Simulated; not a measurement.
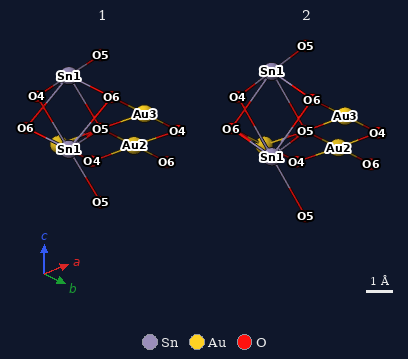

Two geometries of crystalline SnAu2O3 (built on the SrCu2O3-65 type type), drawn at one scale. One is the start of a relaxation, the other its converged end. A ball-and-stick model of the atoms within 4.2 Å of the atom that moves most (axes of the conventional cell (2 times the calculation's cell)), seen from a free direction. Lengths and directions refer to the drawn axes.

Method: DFT, PBEsol, plane waves, PAW. Settings: plane-wave cutoff 420 eV; k-point mesh 6 × 6 × 6; occupations fermi dirac; smearing width 0.03 eV; no spin polarisation; cell and atoms relaxed; force threshold 0.01 eV/Å; at most 120 steps.

Question: Which of the two is the end point?

Answer: Structure 1 is the relaxed one. After 7 accepted moves (9 points after the start) the energy has fallen by 92.9 meV per atom. The largest force component goes from 0.88 to 0.0045 eV/Å. The pressure goes from 2.51 to −0.01 GPa. At 2 points the geometry stayed and the basis and grid were re-selected for the new cell (energy shift of 0.4 meV per atom at most each time). The largest moves relative to the cell, 0.094 Å, are those of O4 and O5. O5 goes along −b. By element the largest moves are O 0.094 Å, Au 0.023 Å. Sn stays in place. The drawn cell changes as follows: a 4.226 → 4.477 Å (+5.9 %), b 12.314 → 12.152 Å (−1.3 %), c 3.770 → 3.256 Å (−13.6 %); the volume changes by −9.7 %. Among the contacts that change: Sn1–O4 2.819 → 2.560 Å, Au2–O4 2.114 → 2.239 Å, Sn1–O6 2.832 → 2.768 Å, Au2–O5 2.026 → 2.070 Å. Among the angles between lasting bonds that change: O4–Au2–O6 91.7° → 88.6°, Au2–O4–Au3 91.7° → 88.6°, O4–Au2–O5 88.3° → 91.4°. The space group stays Cmmm (No. 65). The run took 59 s on 2 threads of Arm Neoverse V1 (shared host), peak memory 0.47 GiB.
